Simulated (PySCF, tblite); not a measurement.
# C₄H₁₀AsBO₂: geometry, infrared bands, NMR shifts, spin-spin couplings, electronic excitations and core binding energies, part 3 of 3

tblite 0.8.0 and PySCF 2.14.0. Atoms count from 0. Earlier steps stand in the parts before.

## 9. Core holes by ΔSCF: SCAN, X2C

Job settings and geometry (Å):

```
{"job": {"kind": "xps"}, "charge": 0, "multiplicity": 1}
O     -1.604084     1.358054    -1.342257
B     -1.630157     0.094606    -0.840425
O     -2.724242    -0.676358    -1.121221
C     -0.379985    -0.405455    -0.006327
C      0.085302     0.590841     1.059747
C      1.384414     0.072355     1.665605
As     2.472329    -0.628179     0.161210
C      0.807910    -0.661521    -0.952325
H     -2.390265     1.547027    -1.866249
H     -2.670529    -1.552005    -0.729349
H     -0.621330    -1.357202     0.505954
H      0.255420     1.570239     0.581283
H     -0.688099     0.746991     1.831999
H      1.193911    -0.773014     2.346692
H      1.943542     0.832762     2.230439
H      2.925460     0.750855    -0.318036
H      0.885820     0.130087    -1.711693
H      0.725194    -1.624575    -1.476803
```

Method: delta-SCF UKS SCAN, pcX-2 on the ionised atom, pcseg-1 elsewhere, spin-free X2C.

What it wrote:

```text
ground state, core basis on atom 0 (O), 206 functions
  cycle   1  E = -2589.06726479  |g| = 1.02e+00
  cycle   2  E = -2588.70465165  |g| = 1.69e+00
  cycle   3  E = -2589.26758097  |g| = 1.43e-01
  cycle   4  E = -2589.27091752  |g| = 7.66e-02
  cycle   5  E = -2589.27193318  |g| = 2.21e-02
  cycle   6  E = -2589.27201940  |g| = 7.03e-03
  cycle   7  E = -2589.27203360  |g| = 2.96e-03
  cycle   8  E = -2589.27203766  |g| = 8.29e-04
  cycle   9  E = -2589.27203946  |g| = 2.36e-04
  E(ground) = -2589.18930243 Eh
hole in O 1s of atom 0
  cycle   1  E = -2568.66097580  |g| = 2.22e+00
  cycle   2  E = -2566.49354990  |g| = 2.53e+00
  cycle   3  E = -2569.11197337  |g| = 7.69e-01
  cycle   4  E = -2569.41101747  |g| = 3.21e-01
  cycle   5  E = -2569.45538886  |g| = 1.47e-01
  cycle   6  E = -2569.46355132  |g| = 7.72e-02
  cycle   7  E = -2569.46612976  |g| = 1.35e-02
  cycle   8  E = -2569.46620283  |g| = 4.67e-03
  cycle   9  E = -2569.46621305  |g| = 1.53e-03
  cycle  10  E = -2569.46621437  |g| = 6.70e-04
  cycle  11  E = -2569.46621684  |g| = 2.51e-04
  E(ion) = -2569.38448875 Eh   <S^2> = 0.7610   hole on atom = 1.000   binding energy = 538.916 eV
ground state, core basis on atom 1 (B), 206 functions
  cycle   1  E = -2589.23962425  |g| = 8.43e-02
  cycle   2  E = -2589.23778324  |g| = 1.24e-01
  cycle   3  E = -2589.24055906  |g| = 1.68e-02
  cycle   4  E = -2589.24059354  |g| = 9.88e-03
  cycle   5  E = -2589.24061008  |g| = 2.19e-03
  cycle   6  E = -2589.24061184  |g| = 3.06e-04
  E(ground) = -2589.16168242 Eh
hole in B 1s of atom 1
  cycle   1  E = -2581.60554142  |g| = 1.18e+00
  cycle   2  E = -2579.51134371  |g| = 2.03e+00
  cycle   3  E = -2581.79176061  |g| = 5.53e-01
  cycle   4  E = -2581.97909475  |g| = 2.18e-01
  cycle   5  E = -2581.99683086  |g| = 1.12e-01
  cycle   6  E = -2582.00187604  |g| = 3.71e-02
  cycle   7  E = -2582.00249610  |g| = 8.79e-03
  cycle   8  E = -2582.00252431  |g| = 6.26e-03
  cycle   9  E = -2582.00254696  |g| = 2.59e-03
  cycle  10  E = -2582.00255105  |g| = 1.62e-03
  cycle  11  E = -2582.00255389  |g| = 6.64e-04
  cycle  12  E = -2582.00255356  |g| = 3.53e-04
  E(ion) = -2581.92340523 Eh   <S^2> = 0.7885   hole on atom = 1.000   binding energy = 196.964 eV
ground state, core basis on atom 3 (C), 206 functions
  cycle   1  E = -2589.24252918  |g| = 5.70e-02
  cycle   2  E = -2589.24251117  |g| = 1.57e-02
  cycle   3  E = -2589.24246402  |g| = 2.07e-02
  cycle   4  E = -2589.24256563  |g| = 2.61e-03
  cycle   5  E = -2589.24257030  |g| = 5.16e-04
  cycle   6  E = -2589.24256969  |g| = 1.00e-04
  E(ground) = -2589.16322694 Eh
hole in C 1s of atom 3
  cycle   1  E = -2578.00591562  |g| = 1.52e+00
  cycle   2  E = -2576.96029719  |g| = 2.06e+00
  cycle   3  E = -2578.50804381  |g| = 4.12e-01
  cycle   4  E = -2578.55595557  |g| = 2.56e-01
  cycle   5  E = -2578.58272550  |g| = 7.32e-02
  cycle   6  E = -2578.58462630  |g| = 2.17e-02
  cycle   7  E = -2578.58477443  |g| = 1.17e-02
  cycle   8  E = -2578.58482996  |g| = 3.32e-03
  cycle   9  E = -2578.58483594  |g| = 1.35e-03
  cycle  10  E = -2578.58483779  |g| = 7.63e-04
  cycle  11  E = -2578.58483801  |g| = 3.39e-04
  E(ion) = -2578.50351296 Eh   <S^2> = 0.7687   hole on atom = 1.000   binding energy = 290.066 eV
ground state, core basis on atom 4 (C), 206 functions
  cycle   1  E = -2589.24237285  |g| = 5.83e-02
  cycle   2  E = -2589.24232798  |g| = 2.24e-02
  cycle   3  E = -2589.24234167  |g| = 2.12e-02
  cycle   4  E = -2589.24244688  |g| = 2.48e-03
  cycle   5  E = -2589.24244635  |g| = 5.54e-04
  cycle   6  E = -2589.24244823  |g| = 9.74e-05
  E(ground) = -2589.16298020 Eh
hole in C 1s of atom 4
  cycle   1  E = -2577.99755375  |g| = 1.52e+00
  cycle   2  E = -2577.03109213  |g| = 2.01e+00
  cycle   3  E = -2578.50490209  |g| = 3.78e-01
  cycle   4  E = -2578.55081243  |g| = 2.03e-01
  cycle   5  E = -2578.57009705  |g| = 7.41e-02
  cycle   6  E = -2578.57220765  |g| = 2.13e-02
  cycle   7  E = -2578.57236093  |g| = 1.14e-02
  cycle   8  E = -2578.57241804  |g| = 3.43e-03
  cycle   9  E = -2578.57242333  |g| = 1.55e-03
  cycle  10  E = -2578.57242633  |g| = 8.32e-04
  cycle  11  E = -2578.57242558  |g| = 2.99e-04
  E(ion) = -2578.49163261 Eh   <S^2> = 0.7701   hole on atom = 1.000   binding energy = 290.382 eV
ground state, core basis on atom 5 (C), 206 functions
  cycle   1  E = -2589.24320664  |g| = 5.83e-02
  cycle   2  E = -2589.24315694  |g| = 2.34e-02
  cycle   3  E = -2589.24317119  |g| = 2.16e-02
  cycle   4  E = -2589.24329065  |g| = 2.52e-03
  cycle   5  E = -2589.24329212  |g| = 5.64e-04
  cycle   6  E = -2589.24329279  |g| = 8.40e-05
  E(ground) = -2589.16390163 Eh
hole in C 1s of atom 5
  cycle   1  E = -2577.99708489  |g| = 1.52e+00
  cycle   2  E = -2576.99684365  |g| = 2.01e+00
  cycle   3  E = -2578.51456399  |g| = 3.84e-01
  cycle   4  E = -2578.57055340  |g| = 1.56e-01
  cycle   5  E = -2578.58214358  |g| = 6.61e-02
  cycle   6  E = -2578.58430138  |g| = 1.78e-02
  cycle   7  E = -2578.58445829  |g| = 7.39e-03
  cycle   8  E = -2578.58449001  |g| = 3.00e-03
  cycle   9  E = -2578.58449354  |g| = 1.33e-03
  cycle  10  E = -2578.58449588  |g| = 8.43e-04
  cycle  11  E = -2578.58449560  |g| = 2.95e-04
  E(ion) = -2578.50373938 Eh   <S^2> = 0.7727   hole on atom = 1.000   binding energy = 290.078 eV
ground state, core basis on atom 7 (C), 206 functions
  cycle   1  E = -2589.24348317  |g| = 5.69e-02
  cycle   2  E = -2589.24345737  |g| = 1.78e-02
  cycle   3  E = -2589.24341084  |g| = 2.21e-02
  cycle   4  E = -2589.24353844  |g| = 3.10e-03
  cycle   5  E = -2589.24354088  |g| = 5.55e-04
  cycle   6  E = -2589.24354238  |g| = 1.03e-04
  E(ground) = -2589.16366717 Eh
hole in C 1s of atom 7
  cycle   1  E = -2577.99360010  |g| = 1.52e+00
  cycle   2  E = -2576.93894305  |g| = 2.04e+00
  cycle   3  E = -2578.50985260  |g| = 3.96e-01
  cycle   4  E = -2578.56851113  |g| = 1.73e-01
  cycle   5  E = -2578.58146824  |g| = 7.66e-02
  cycle   6  E = -2578.58394997  |g| = 1.54e-02
  cycle   7  E = -2578.58404339  |g| = 9.07e-03
  cycle   8  E = -2578.58407965  |g| = 4.10e-03
  cycle   9  E = -2578.58408900  |g| = 1.28e-03
  cycle  10  E = -2578.58409065  |g| = 7.67e-04
  cycle  11  E = -2578.58409109  |g| = 1.99e-04
  E(ion) = -2578.50321014 Eh   <S^2> = 0.7739   hole on atom = 1.000   binding energy = 290.086 eV
```

Wall time 71 s (1 thread of Arm Neoverse V2, shared host); peak memory 0.87 GiB.

Binding energies by hole, beside the orbital energy of the ground state; the difference holds orbital relaxation and, for a density functional, its self-interaction error:

```
     hole  stands for             environment  ΔSCF (eV)  −ε (eV)   ⟨S²⟩
O1s on O0      O0, O2   oxygen bonded to B, H     538.92    516.8  0.761
B1s on B1          B1  boron bonded to C, 2 O     196.96    180.8  0.789
C1s on C3          C3      sp3 CH bonded to B     290.07    273.4  0.769
C1s on C4          C4       sp3 CH2 in a ring     290.38    273.6  0.770
C1s on C5          C5    sp3 CH2 bonded to As     290.08    273.7  0.773
C1s on C7          C7    sp3 CH2 bonded to As     290.09    273.8  0.774
```

Each hole run stands for the others of its class of like atoms.

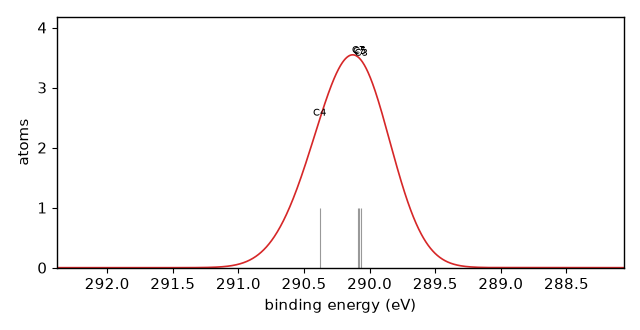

The C1s photoelectron lines, weighted by the number of atoms. Lines are broadened to a width of 0.60 eV (Gaussian).

## 10. Side by side: NMR shifts

Shifts (ppm) of some atoms, chosen among heavy atoms and hydrogens apart, means over like atoms, with basis size and wall time:

```
              run    C3    C5    C7   H15   H12     O0  As6  functions  time
    PBE0/pcSseg-1  34.1  28.6  24.8  3.32  2.07  122.9  434        210  38 s
mPW1PW91/pcSseg-1  33.9  28.7  25.0  3.31  2.05  121.8  431        210  28 s
```

## 11. What came out

This closing draws on all 3 parts.

| quantity | value |
| --- | --- |
| strongest single infrared mode (GFN2-xTB) | 1859 cm⁻¹, 794 km/mol |
| zero-point energy (GFN2-xTB) | 87.5 kcal/mol |
| point group | C1 |
| rotational constants (main isotopes) | 3.24, 0.68, 0.64 GHz |
| ¹³C shifts against TMS (PBE0/pcSseg-1) | 39.2, 34.1, 28.6, 24.8 ppm |
| ¹H shifts against TMS (PBE0/pcSseg-1, means over atoms taken as alike) | 3.65, 3.32, 2.07, 1.98, 1.88, 1.52, 1.51, 1.12, 0.13 ppm |
| ¹⁷O shifts against H2O (PBE0/pcSseg-1, means over atoms taken as alike) | 122.9 ppm |
| ¹¹B shifts against BF3·OEt2 (PBE0/pcSseg-1) | 32.5 ppm |
| ⁷⁵As shifts against AsH3 (PBE0/pcSseg-1) | 434 ppm |
| surface potential, least and greatest | -1.24 V and 2.24 V |
| largest coupling of the table (B3LYP/pcSseg-1+pcJ-1) | ¹J(C,H) C5–H14, 143.9 Hz |
| lowest singlet (PBE0/def2-SVPD) | 5.76 eV (215 nm), f = 0.017 |
| brightest single state of those computed | state 10, 7.60 eV, f = 0.144 |
| lowest triplet | 5.01 eV |
| vertical ionisation energy (ΔSCF) | 8.64 eV |
| C1s binding energies, SCAN/pcX-2 | C4 290.38, C7 290.09, C5 290.08, C3 290.07 eV |
| O1s binding energies, SCAN/pcX-2 | O0 538.92 eV |
| B1s binding energies, SCAN/pcX-2 | B1 196.96 eV |
| range of the shift of As6 | 431 to 434 ppm |

In words: Over 53 steps the energy fell by 2.074 eV; of the close pairs, O0–B1 changed most, 1.461 to 1.347 Å (GFN2-xTB). All 48 modes are real, so the xTB geometry is a minimum. The strongest single mode, at 1859 cm⁻¹, moves mainly H15. Unscaled tight-binding wavenumbers are off by several per cent, some by more. Its intensities can rank the bands wrongly. Over 13 steps the energy fell by 0.120 eV; of the close pairs, B1–C3 changed most, 1.632 to 1.584 Å (PBE0/def2-SVP). No frequency check was run at this level, so the end point may be a saddle. At PBE0/pcSseg-1: Shielding is most anisotropic at As6 (span 420 ppm, paramagnetic term -1396 ppm). Couplings across rotatable bonds belong to this one conformer; where others are populated, the observed values are averages. The first singlet state (HOMO→LUMO 0.88, HOMO→LUMO+2 0.10) lies at 5.76 eV and is weak; of the 10 states computed, the strongest absorption comes from state 10 at 7.60 eV (the last computed, so partners may be missing). The lowest triplet lies 0.75 eV below the lowest singlet (triplets in Tamm-Dancoff, singlets in full TDDFT). The orbital energy would give 6.70 eV for ionisation, ΔSCF gives 8.64 eV. C4 (sp3 CH2 in a ring) binds its C1s electron 0.32 eV more tightly than C3 (sp3 CH bonded to B). Across the 2 runs the shift of As6 moves most, between 431 (mPW1PW91/pcSseg-1) and 434 ppm (PBE0/pcSseg-1). Spin-orbit coupling is left out, which matters for shieldings and couplings at and beside the heavy atoms.
